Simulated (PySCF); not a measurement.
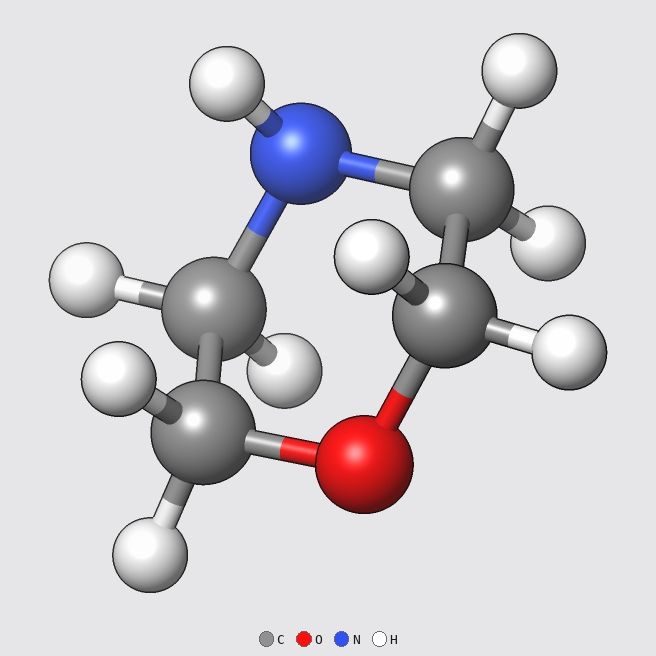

The geometry was computed by an optimisation with PBE0-D3(BJ)/def2-SVP. No frequency run is at hand to confirm it as a minimum.

Give the structural formula.

SMILES: C1COCCN1

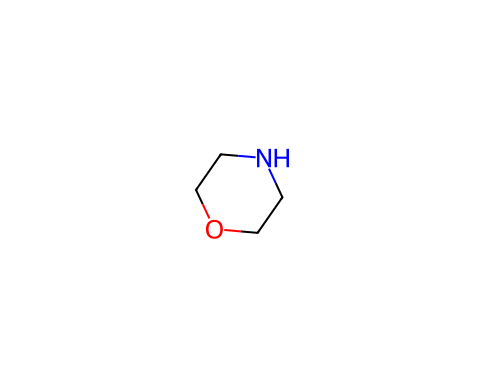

Run time: the PBE0-D3(BJ)/def2-SVP geometry optimisation behind this (15 atoms in its input) took 23 s of wall time on one thread (processor not recorded).
